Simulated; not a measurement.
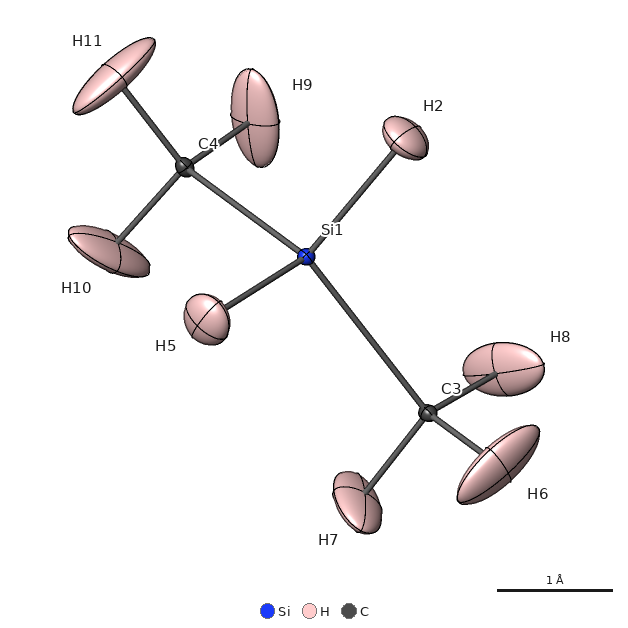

Displacement ellipsoids at the 50 % level, from the internal vibrations of the free molecule (harmonic, no overall translation or rotation; no half-axis is drawn under 0.075 Å). Vibrations computed with RKS PBE0-D4/def2-TZVP. Temperature: 298 K.

**Which atom moves most?**

H6, H11, with U_eq = 0.0435 Å².

**Does H9 move more along its bond or across it?**

Across it: the root-mean-square amplitude is 0.078 Å along the bond and up to 0.310 Å across, since bending and torsion are softer than stretching.

List U_eq and the three principal root-mean-square amplitudes for each kind of atom.

```
           atom  U_eq (Å²)   rms amplitudes (Å)
            Si1    0.00086  0.019, 0.026, 0.039
         H2, H5     0.0192  0.091, 0.151, 0.163
         C3, C4     0.0019  0.032, 0.034, 0.061
        H6, H11     0.0435  0.089, 0.160, 0.311
H7, H8, H9, H10     0.0423  0.078, 0.158, 0.310
```

Cost: the PBE0-D4/def2-TZVP vibrational analysis behind this (11 atoms in its input) took 91 s (wall time) on 8 threads of Intel Xeon at 2.5 GHz. The command was `dft run in.yaml --threads 8 --pin off --events-out ev --progress --plain --max-ram 19148MiB`. The host was shared, and the program was a development build.
